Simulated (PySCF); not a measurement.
```xyz
14
charge 0, multiplicity 1
C     3.0970    0.9273   -0.2745
C     2.2902    0.7043    0.7741
C     1.0501    0.0110    0.7152
C    -0.0102   -0.5868    0.6969
C    -1.3011   -1.2396    0.6418
Si   -2.6584   -0.0375    0.0649
H     2.8401    0.5760   -1.2770
H     4.0370    1.4693   -0.1498
H     2.5855    1.0755    1.7634
H    -1.5867   -1.6379    1.6308
H    -1.2810   -2.0964   -0.0540
H    -3.9679   -0.7590    0.0221
H    -2.3306    0.4721   -1.2984
H    -2.7561    1.1063    1.0177
```

Work out the structure from the coordinates.

It has 14 atoms: 5 carbon, 8 hydrogen and 1 silicon (C5H8Si). SMILES: `C=CC#CC[SiH3]`. It has no ring. Among its groups: alkene, alkyne, Si–H bond. The point group is C1. Coordination: 2 C trigonal planar; 2 C linear; 1 C tetrahedral; 1 Si tetrahedral.

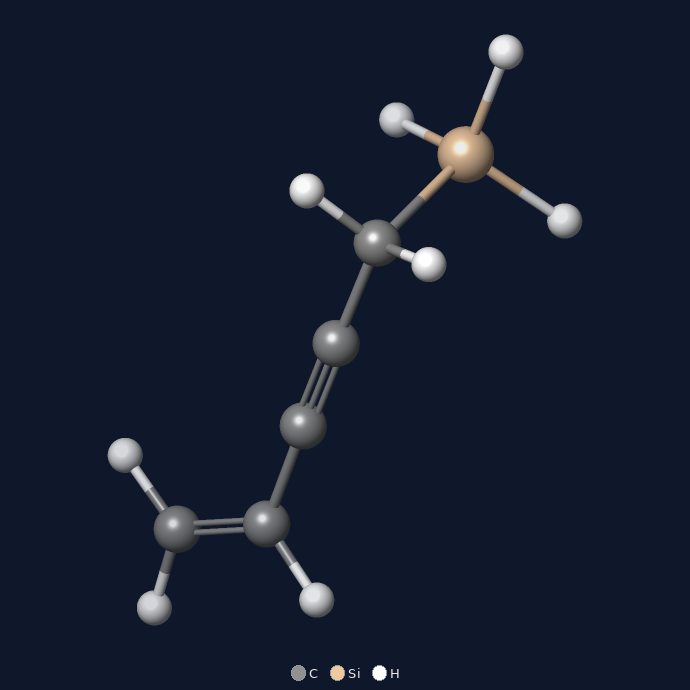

Simulated data, not a measurement (program: PySCF).

Timing: the PySCF run behind this (14 atoms in its input) took 29 s (wall time) on one thread of Intel Xeon 6975P-C, with a peak memory of 0.65 GiB. The host was shared with other jobs, which can slow a run.
